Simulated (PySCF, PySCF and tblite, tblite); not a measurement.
**C₅H₇NOSe: a path driven as rotation about a bond, and NMR exchange**

Aim: the barrier and rate of rotation about a bond in C₅H₇NOSe (`CCc1[se]ncc1O`), and what it does to NMR lines.

Programs: PySCF 2.14.0 with density-fitted response routines of our own, and tblite 0.8.0. All values are computed, except where a source is named. Atoms count from 0 throughout.

### 1 The molecule as given

15 atoms, charge 0, multiplicity 1; geometry from: force field or distance geometry start.

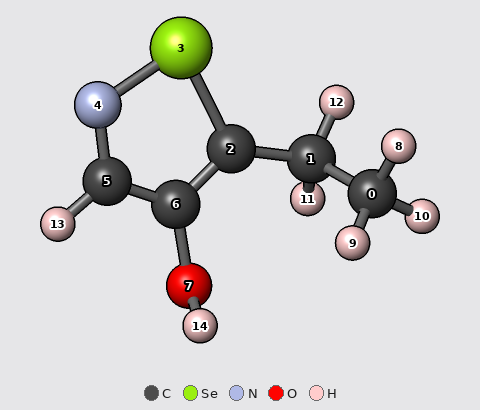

The starting geometry (carbon dark grey, selenium green, nitrogen light blue, oxygen red, hydrogen pink), atoms numbered.

### 2 GFN2-xTB relaxation, start minimum

Job settings and geometry (Å):

```
{"job": {"xc": "GFN2-xTB", "basis": "xTB", "kind": "relax"}, "charge": 0, "multiplicity": 1}
C     -2.058700     0.057800     0.280000
C     -1.093800    -0.446500    -0.750600
C      0.308200    -0.596000    -0.251500
Se     1.259200    -2.294300     0.249800
N      2.664700    -1.304100     0.618000
C      2.440400    -0.012300     0.388200
C      1.228900     0.363000    -0.058300
O      0.933200     1.740400    -0.304800
H     -2.422000    -0.788800     0.922900
H     -1.701900     0.869500     0.924200
H     -2.964300     0.441700    -0.293400
H     -1.128100     0.267700    -1.615700
H     -1.519200    -1.392100    -1.152500
H      3.263700     0.729200     0.570500
H      0.785300     2.372700     0.451400
```

On the command line:

```sh
> OMP_NUM_THREADS=1 python ens_run.py task.json out
```

This one command runs the whole study; its stages follow in the order run.

Log:

```text
step      E/eV     max force
  0    -663.65759    4.354
  1    -664.06402    1.656
  2    -664.16158    1.183
  3    -664.24770    0.657
  4    -664.27652    0.652
  5    -664.30623    0.320
  6    -664.31671    0.260
  7    -664.32751    0.220
  8    -664.33273    0.202
  9    -664.33710    0.185
 10    -664.34107    0.167
 11    -664.34563    0.194
 12    -664.35033    0.198
 13    -664.35586    0.218
 14    -664.36339    0.286
 15    -664.37541    0.387
 16    -664.39327    0.506
 17    -664.41521    0.419
 18    -664.30369    2.947
 19    -664.43887    0.358
 20    -664.44721    0.251
 21    -664.45356    1.113
 22    -664.46651    0.269
 23    -664.47239    0.227
 24    -664.48740    0.369
 25    -664.49139    0.177
 26    -664.49609    0.163
 27    -664.50112    0.160
 28    -664.50505    0.219
 29    -664.50919    0.157
 30    -664.51312    0.156
 31    -664.51562    0.141
 32    -664.51760    0.124
 33    -664.51965    0.120
 34    -664.52178    0.102
 35    -664.52311    0.079
 36    -664.52410    0.065
 37    -664.52473    0.055
 38    -664.52520    0.062
 39    -664.52550    0.057
 40    -664.52574    0.044
 41    -664.52595    0.031
 42    -664.52616    0.035
 43    -664.52635    0.038
 44    -664.52652    0.032
 45    -664.52670    0.032
 46    -664.52691    0.038
 47    -664.52716    0.045
 48    -664.52743    0.038
 49    -664.52771    0.034
 50    -664.52800    0.043
 51    -664.52827    0.050
 52    -664.52852    0.048
 53    -664.52871    0.050
 54    -664.52887    0.045
 55    -664.52904    0.038
 56    -664.52927    0.045
 57    -664.52952    0.040
 58    -664.52974    0.025
 59    -664.52988    0.026
 60    -664.52996    0.026
 61    -664.53005    0.026
 62    -664.53013    0.017
 63    -664.53018    0.016
 64    -664.53022    0.016
 65    -664.53025    0.021
 66    -664.53028    0.020
 67    -664.53030    0.013
 68    -664.53032    0.012
 69    -664.53033    0.011
 70    -664.53035    0.013
 71    -664.53038    0.018
 72    -664.53043    0.019
 73    -664.53048    0.021
 74    -664.53055    0.024
 75    -664.53065    0.026
 76    -664.53080    0.027
 77    -664.53102    0.036
 78    -664.53132    0.040
 79    -664.53170    0.057
 80    -664.53219    0.084
 81    -664.53275    0.096
 82    -664.53333    0.077
 83    -664.53379    0.060
 84    -664.53407    0.061
 85    -664.53441    0.059
 86    -664.53471    0.050
 87    -664.53527    0.053
 88    -664.53569    0.061
 89    -664.53642    0.061
 90    -664.53722    0.073
 91    -664.53293    0.244
 92    -664.53815    0.065
 93    -664.53873    0.060
 94    -664.53546    0.246
 95    -664.54012    0.044
 96    -664.54059    0.040
 97    -664.54084    0.117
 98    -664.54128    0.044
 99    -664.54146    0.043
100    -664.54200    0.040
101    -664.54215    0.022
102    -664.54226    0.029
103    -664.54236    0.023
104    -664.54245    0.027
105    -664.54253    0.026
106    -664.54262    0.032
107    -664.54273    0.033
108    -664.54291    0.031
109    -664.54314    0.033
110    -664.54334    0.035
111    -664.54355    0.033
112    -664.54374    0.034
113    -664.54391    0.044
114    -664.54411    0.044
115    -664.54435    0.035
116    -664.54454    0.031
117    -664.54464    0.025
118    -664.54482    0.028
119    -664.54495    0.028
120    -664.54508    0.023
121    -664.54518    0.024
122    -664.54526    0.025
123    -664.54531    0.020
124    -664.54536    0.019
125    -664.54540    0.017
126    -664.54543    0.013
127    -664.54546    0.014
128    -664.54549    0.013
129    -664.54550    0.012
130    -664.54552    0.011
131    -664.54554    0.013
132    -664.54556    0.013
133    -664.54558    0.011
134    -664.54560    0.010
135    -664.54562    0.012
136    -664.54565    0.015
137    -664.54568    0.017
138    -664.54572    0.022
139    -664.54577    0.023
140    -664.54581    0.018
141    -664.54587    0.015
142    -664.54588    0.013
143    -664.54590    0.010
144    -664.54591    0.008
145    -664.54592    0.006
146    -664.54593    0.006
147    -664.54594    0.005
148    -664.54594    0.007
149    -664.54595    0.005
150    -664.54595    0.006
151    -664.54595    0.004
152    -664.54595    0.003
153    -664.54596    0.002
```

Run time: 0.76 s. Hardware: 1 thread of Arm Neoverse V2, shared host.

Relaxing gained 0.888 eV and moved the atoms by 0.73 Å on average (rms).

### 3 Relaxed scan, rotation

Job settings and geometry (Å):

```
{"job": {"xc": "GFN2-xTB", "basis": "xTB", "coordinate": [["t", [5, 6, 7, 14], 0.5], ["t", [2, 6, 7, 14], 0.5]], "kind": "drive"}, "charge": 0, "multiplicity": 1}
C     -2.266140    -0.415007     0.292549
C     -1.151038    -0.102993    -0.700732
C      0.201005    -0.328881    -0.111832
Se     0.733455    -1.864085     0.801544
N      2.340333    -1.151938     1.056208
C      2.408018     0.032556     0.520652
C      1.261716     0.543207    -0.138084
O      1.195275     1.766450    -0.736347
H     -2.213170    -1.459089     0.600088
H     -2.171868     0.209990     1.177970
H     -3.238313    -0.234928    -0.159376
H     -1.203785     0.941417    -1.016328
H     -1.273911    -0.728993    -1.589953
H      3.336627     0.579317     0.605404
H      2.037382     2.220965    -0.623676
```

Log:

```text
point  coordinate     E/eV
  0    103.800     -664.53571
  1    118.600     -664.50789
  2    133.600     -664.46884
  3    148.600     -664.42728
  4    163.700     -664.39084
  5    178.800     -664.37121
  6    194.000     -664.37175
  7    209.200     -664.39393
  8    224.300     -664.43009
  9    239.200     -664.46978
 10    254.100     -664.50072
 11    269.000     -664.51426
```

It took 1.3 s on 1 thread of Arm Neoverse V2, shared host.

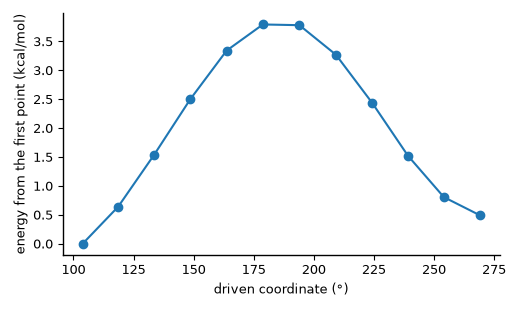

Energy along the scan.

### 4 Nudged elastic band, leg 1

The job, as its differences from that of step 3:

```diff
@@ -1,2 +1,2 @@
-{"job": {"xc": "GFN2-xTB", "basis": "xTB", "coordinate": [["t", [5, 6, 7, 14], 0.5], ["t", [2, 6, 7, 14], 0.5]], "kind": "drive"}, "charge": 0, "multiplicity": 1}
+{"job": {"xc": "GFN2-xTB", "basis": "xTB", "kind": "neb"}, "charge": 0, "multiplicity": 1}
 C     -2.266140    -0.415007     0.292549
```

Log:

```text
image   E - E0 / eV
  0       0.0000
  1       0.0866
  2       0.1769
  3       0.0916
  4       0.0370
  5       0.0244
  6       0.0156
```

It took 1.6 s on 1 thread of Arm Neoverse V2, shared host.

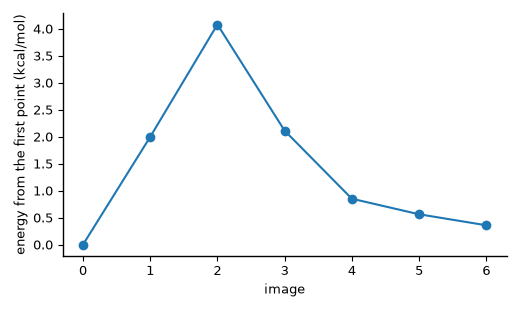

Energy along the band.

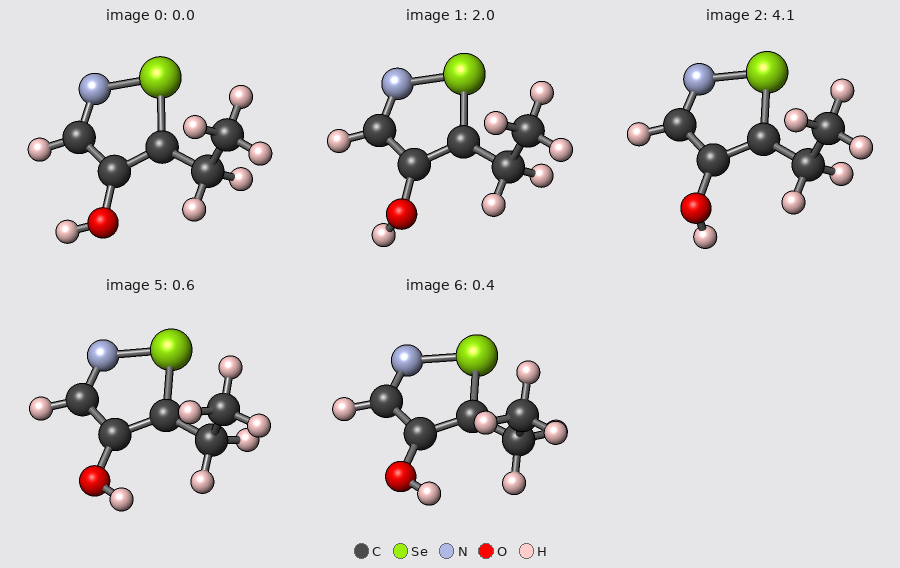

Images along the band, with energies in kcal/mol.

### 5 Saddle search, leg 1

Job settings and geometry (Å):

```
{"job": {"xc": "GFN2-xTB", "basis": "xTB", "kind": "saddle"}, "charge": 0, "multiplicity": 1}
C     -2.213867    -0.378388     0.279790
C     -1.090224    -0.055732    -0.702306
C      0.250858    -0.321969    -0.104930
Se     0.775245    -1.944632     0.637291
N      2.357599    -1.237086     1.049815
C      2.421413     0.001966     0.666547
C      1.291314     0.567509     0.019755
O      1.234747     1.881429    -0.378374
H     -2.163193    -1.425255     0.577546
H     -2.123387     0.238642     1.170751
H     -3.182486    -0.193230    -0.177521
H     -1.134761     0.999820    -0.982946
H     -1.218088    -0.657036    -1.607780
H      3.324373     0.558877     0.860672
H      1.470458     1.965085    -1.308309
```

Log:

```text
step      E/eV     max force
  0    -664.36904   0.0171
  1    -664.36951   0.0708
  2    -664.36944   0.0130
  3    -664.36970   0.0284
  4    -664.36989   0.0269
  5    -664.36979   0.0939
  6    -664.37006   0.0073
  7    -664.37016   0.0139
  8    -664.37023   0.0179
  9    -664.37028   0.0052
 10    -664.37031   0.0144
 11    -664.37032   0.0014
lowest wavenumbers (cm-1): -335.1 18.9 133.0 169.7 208.9 273.1
```

Wall time 2.6 s (1 thread of Arm Neoverse V2, shared host).

Point group C1; 1 imaginary mode, 335i cm⁻¹, carried by H14. It was not shown to link both ends.

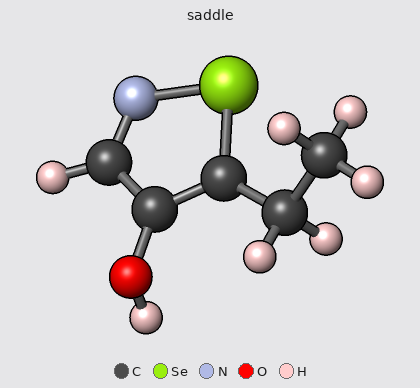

The saddle point.

### 6 Saddle search, leg 1

Job settings and geometry (Å):

```
{"job": {"xc": "GFN2-xTB", "basis": "xTB", "kind": "saddle"}, "charge": 0, "multiplicity": 1}
C     -2.216529    -0.384244     0.280730
C     -1.095274    -0.062226    -0.704527
C      0.246325    -0.322726    -0.107584
Se     0.773393    -1.939313     0.643365
N      2.353890    -1.227299     1.051968
C      2.413726     0.011151     0.665540
C      1.282311     0.571097     0.016623
O      1.217425     1.882539    -0.389226
H     -2.161755    -1.430750     0.580930
H     -2.124134     0.235491     1.169896
H     -3.186654    -0.201592    -0.175185
H     -1.139918     0.991769    -0.991452
H     -1.221257    -0.669334    -1.606269
H      3.316336     0.569711     0.856345
H      1.542115     1.975726    -1.291156
```

Log:

```text
step      E/eV     max force
  0    -664.37121   0.0541
  1    -664.36865   0.2714
  2    -664.36998   0.0743
  3    -664.36905   0.1030
  4    -664.36907   0.0976
  5    -664.36934   0.1037
  6    -664.36975   0.0122
  7    -664.36986   0.0448
  8    -664.36989   0.0050
  9    -664.37003   0.0153
 10    -664.37014   0.0166
 11    -664.37024   0.0089
 12    -664.37028   0.0112
 13    -664.37031   0.0051
 14    -664.37032   0.0045
 15    -664.37033   0.0022
lowest wavenumbers (cm-1): -335.0 19.2 133.1 169.6 209.1 273.2
```

Wall time 3 s (1 thread of Arm Neoverse V2, shared host).

Point group C1; 1 imaginary mode, 335i cm⁻¹, carried by H14. It was not shown to link both ends.

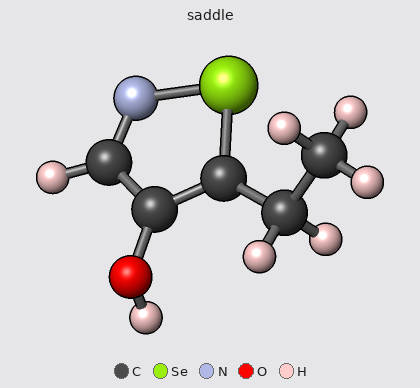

The saddle point.

[end of part 1 of 2]
